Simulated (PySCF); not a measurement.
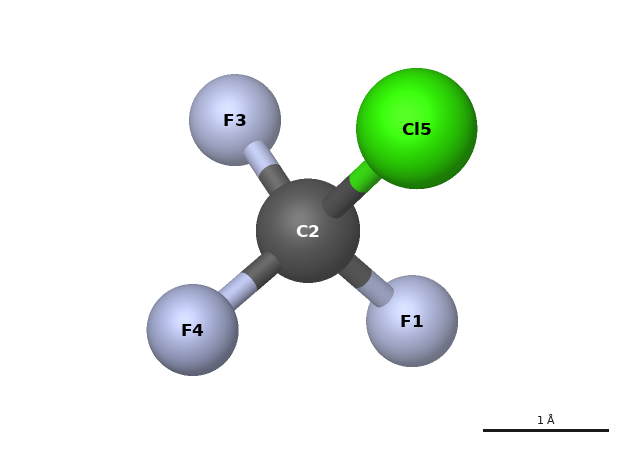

The atoms are numbered. The computed structure is the end point of a PBE0-D3(BJ)/def2-SVP optimisation. No frequency run is at hand to confirm it as a minimum.

How are the neighbours of atom 2 arranged?

C2 has 4 neighbours (F1 at 1.32, F3 at 1.32, F4 at 1.32, Cl5 at 1.76 Å); the arrangement is tetrahedral.

Timing: the PBE0-D3(BJ)/def2-SVP geometry optimisation behind this (5 atoms in its input) took 8 s (wall time) on one thread (processor not recorded).
